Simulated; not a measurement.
**C2H2Cl2 (cis-1,2-Dichloroethene): BLYP/6-311+G(d,p)**

Aim: the electronic atomisation energy of C2H2Cl2 (cis-1,2-Dichloroethene) at BLYP/6-311+G**, from 4 runs. 

The calculation is run with an electronic-structure code.

23 further runs of the same task are left out: 23 set aside as unsound or not needed.

## (1) The molecule

C2H2Cl2 has 6 atoms, charge 0, and is taken as a singlet. SMILES: `Cl/C=C\Cl`. Geometry: relaxed at PBE0-D4/def2-TZVP.

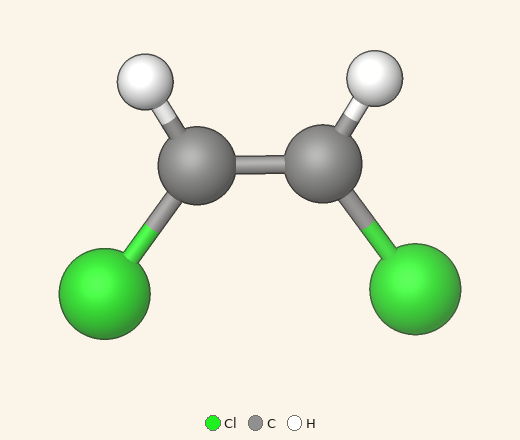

The structure, seen from a chosen angle (chlorine green, carbon grey, hydrogen white).

## (2) The energy at BLYP/6-311+G(d,p)

Contents of in.yaml:

```yaml
crystal:
  periodic: [false, false, false]
  atoms:
    - {symbol: Cl, position_ang: [0.715370, -1.874620, -0.448160]}
    - {symbol: C, position_ang: [0.641760, -0.223420, -0.028920]}
    - {symbol: C, position_ang: [-0.475600, 0.475660, 0.100770]}
    - {symbol: Cl, position_ang: [-2.046720, -0.146510, -0.127570]}
    - {symbol: H, position_ang: [1.602850, 0.246110, 0.133560]}
    - {symbol: H, position_ang: [-0.437660, 1.522780, 0.370320]}
basis:
  gaussian:
    orbitals: 6-311+G_st__st_-spherical.json
hamiltonian:
  xc: {name: BLYP}
accuracy: high
output:
  orbitals: {seedname: orbitals}
```

The basis set 6-311+G** is read from a file made from the Basis Set Exchange's data (not shown).

Started as:

```
$ dft run in.yaml --threads 1 --pin off --max-ram 3480MiB --events-out events.jsonl --progress --plain --runs-dir runs
```

What it wrote:

```text
Warning: RAYON_NUM_THREADS=1 ignored (pool sized by the plan → 1); use --threads N
Functional definition: BLYP
  name "BLYP"
  parameter beta = 0.0042
  parameter a = 0.04918
  parameter b = 0.132
  parameter c = 0.2533
  parameter d = 0.349
  exchange = b88_x(beta = beta)
  correlation = lyp_c(a = a, b = b, c = c, d = d)
2025 factors; integrals over basis functions are off by at most 4.5e-9 eV
mean field evaluation 1: about -27138.7537 eV, gradient 7.3e1 eV
mean field evaluation 2: about -27062.1111 eV, gradient 1.5e2 eV
mean field evaluation 4: about -27151.1631 eV, gradient 7.7e0 eV
mean field evaluation 8: about -27151.3006 eV, gradient 2.2e-1 eV
mean field evaluation 16: about -27151.3007 eV, gradient 1.5e-5 eV
mean field -27151.30068342 eV, -997.7918963030 hartree, gradient 8.7e-8 eV, S^2 0.000000; 0 other end points of the search recorded, 0 dependent functions left out
reference -27151.30074205 eV, -997.7918984577 hartree; 24, 24 occupied and 92, 92 virtual orbitals, 2025 factors
Total energy: -27151.30074205 eV, -997.7918984577 hartree
```

Run time: 6.6 s. Hardware: 1 thread of Arm Neoverse V2, shared host; peak memory 0.28 GiB.

## (3) The C atom, same level

Contents of job.yaml:

```yaml
crystal:
  periodic: [false, false, false]
  atoms:
    - symbol: C
      position_ang: [0.000000, 0.000000, 0.000000]
basis:
  gaussian:
    orbitals: 6-311+G_st__st_.json
magnetization:
  spin_polarized: true
  initial_magnetization: 2
hamiltonian:
  xc: {name: BLYP}
accuracy: high
```

The basis set 6-311+G** is read from a file made from the Basis Set Exchange's data (not shown).

Run the same way, it converges to -37.84447 Eh (log not shown).

## (4) The Cl atom, same level

Contents of input.yaml:

```yaml
crystal:
  periodic: [false, false, false]
  atoms:
    - {symbol: Cl, position_ang: [0.000000, 0.000000, 0.000000]}
basis:
  gaussian: {orbitals: 6-311+G_st__st_-spherical.json}
magnetization: {spin_polarized: true, initial_magnetization: 1}
hamiltonian: {xc: {name: BLYP}}
accuracy: high
```

The basis set 6-311+G** is read from a file made from the Basis Set Exchange's data (not shown).

Run the same way, it converges to -460.15065 Eh (log not shown).

## (5) The H atom, same level

Contents of job.yaml:

```yaml
crystal:
  periodic: [false, false, false]
  atoms:
    - {symbol: H, position_ang: [0.000000, 0.000000, 0.000000]}
basis:
  gaussian: {orbitals: 6-311+G_st__st_.json}
magnetization: {spin_polarized: true, initial_magnetization: 1}
hamiltonian: {xc: {name: BLYP}}
accuracy: high
```

The basis set 6-311+G** is read from a file made from the Basis Set Exchange's data (not shown).

Run the same way, it converges to -0.49755 Eh (log not shown).

## (6) Summary of results

At BLYP/6-311+G**:

```
                     quantity          value
       molecule: total energy  -997.79190 Eh
        molecule: HOMO energy       -6.12 eV
        molecule: LUMO energy       -1.34 eV
      molecule: HOMO–LUMO gap        4.79 eV
         C atom: total energy   -37.84447 Eh
                 C atom: ⟨S²⟩          2.003
        Cl atom: total energy  -460.15065 Eh
                Cl atom: ⟨S²⟩          0.751
         H atom: total energy    -0.49755 Eh
                 H atom: ⟨S²⟩          0.750
electronic atomisation energy      21.947 eV
```

Taking the molecule apart into free atoms costs 21.95 eV (506 kcal/mol), before zero-point energy and without spin-orbit coupling.
